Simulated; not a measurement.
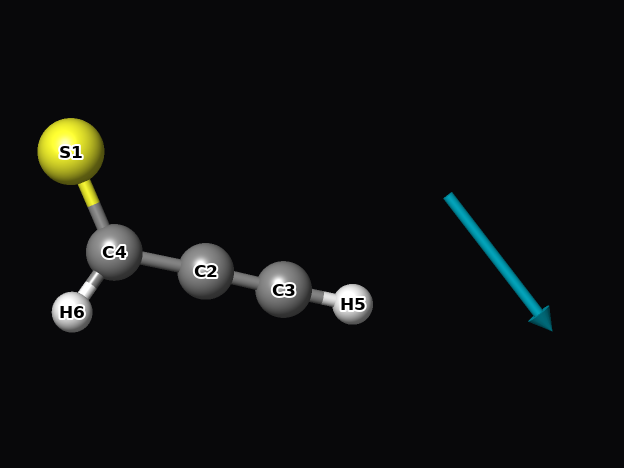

The arrow beside the molecule shows the direction of the dipole moment, from the negative to the positive end (its length means nothing). Computed geometry: PBE0-D4/def2-TZVP optimisation. No frequency run is at hand to confirm it as a minimum. Level of theory: RKS PBE0-D4/def2-TZVP.

Q: How large is the dipole moment?

A: 2.20 D; it points from the side of S1 to the side of H5 (the outermost atoms at the two ends).

Time and hardware: the PBE0-D4/def2-TZVP run behind this (6 atoms in its input) took 22 s on 2 threads of Arm Neoverse V1. The host was shared, and the program was a development build.
